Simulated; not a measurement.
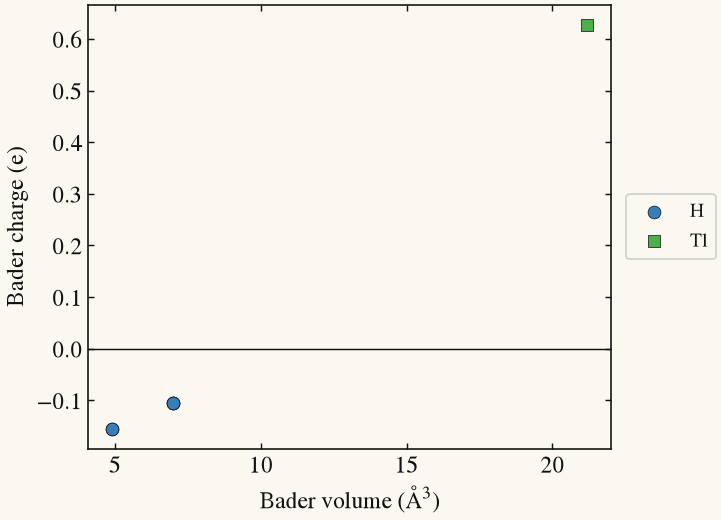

Bader charges of the atoms (positive: electrons lost), against the volumes of their basins.

System: TlH$_{5}$, space group P6/mmm, 6 atoms in the cell.

DFT PBE, scalar-relativistic, plane waves, PAW, no spin polarisation, 12×12×8 k mesh, 420 eV cutoff.

**Which way does charge flow, and how much?**

The Bader charges are Tl +0.63 e and H −0.13 e. Electrons move from Tl to H, 0.6 e a cell.

**Which atoms take the most room?**

Tl has the largest basins, 21.2 Å³ on average, and H the smallest, 6.1 Å³.

The structure is an invented one, so it need not be a known or stable phase. Spin-orbit coupling is left out, which matters for Tl.

Time and hardware: the PBE single point behind this (6 atoms in its input) took 34 s on one thread of Arm Neoverse V1, with a peak memory of 0.38 GiB. The host was shared, so the time is rough. The program was a development build.
